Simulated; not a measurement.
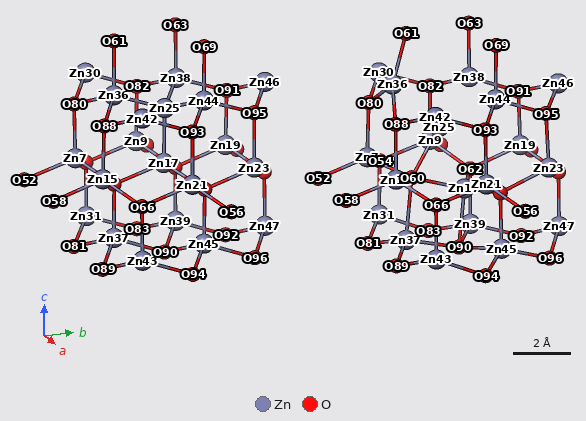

Two geometries of a defect cell of composition Zn₄₉O₄₇ (cell charge +1), drawn at one scale. One is the start of a relaxation, the other its converged end. A ball-and-stick model of the atoms within 5.0 Å of the atom that moves most (axes of the cell of the calculation (origin shifted)), seen slightly off an axis.

All numbers below come from DFT, PBEsol, PAW, plane waves. Settings: plane-wave cutoff 420 eV; k-point mesh 1 × 1 × 1; mesh shifted by (0.25, 0.25, 0.25); collinear spin; atoms relaxed in a fixed cell; force threshold 0.03 eV/Å; at most 80 steps.

Which one is relaxed?

Answer. The right one is the relaxed one. The atoms of the start lie slightly off their symmetric places, so part of the fall in energy undoes that. Over 12 geometry steps the energy falls by 5.371 eV per cell of the calculation. Largest force component: 6.1 eV/Å at the start, 0.021 eV/Å at the end. A Zn atom moves most: 0.99 Å along [0 1 −3]. Largest moves by element: Zn 0.99 Å, O 0.28 Å. The cell doesn't change. Some distances before and after: O–Zn 3.218 → 2.040 Å, O–Zn 3.253 → 2.132 Å, Zn–Zn 1.972 → 2.582 Å, Zn–Zn 1.939 → 2.544 Å. New bonds form, among them: O–Zn (3.22 → 2.04 Å), O–Zn (3.25 → 2.13 Å). Among the angles between lasting bonds that change: Zn–O–Zn 108.6° → 79.8°, Zn–O–Zn 110.0° → 85.5°, O–Zn–O 108.8° → 130.1°. The program noted that the starting moments weren't kept. The run took 18 s on 1 × NVIDIA GB200 with 8 threads of Arm Neoverse-V2, peak memory 2.1 GiB.

Limits of the set-up: the cell is charged, on a uniform background, and energies carry no finite-size correction.
